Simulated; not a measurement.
# Bands of ZrS₂ along high-symmetry lines

A single layer of ZrS₂ with a hexagonal cell, 2.9 Å from its lowest to its highest nuclei, with a = 3.609 Å in the plane. The bands below were computed with PBEsol (a plane-wave cutoff of 420 eV and 6 × 6 × 1 k-points). Dots are the computed points. Zero is the top of the valence band.

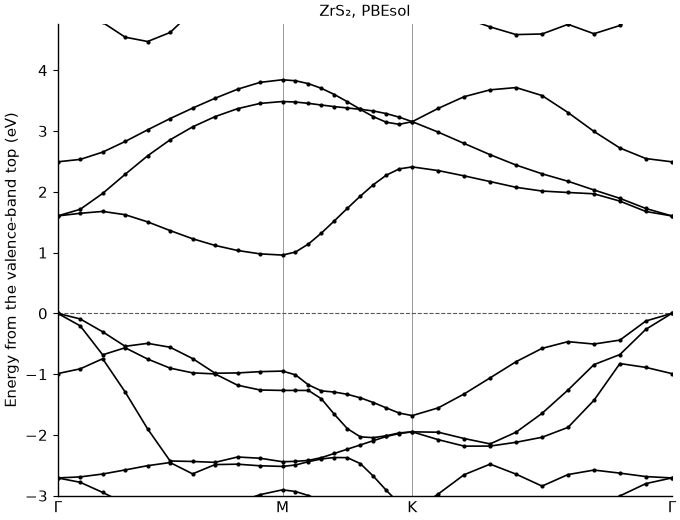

Along this path the valence-band top lies at Γ and the conduction-band bottom at M. The gap between them is 0.96 eV and indirect; the smallest vertical gap is 1.60 eV, at Γ. PBEsol as a rule gives too small a gap, so the measured one is probably larger.

Measured cost: 1.5 s on 8 threads of Arm Neoverse V2, shared host (SCF and bands, PBEsol, ZrS2, 3 atoms, k-mesh 6×6×1, cutoff 420 eV).
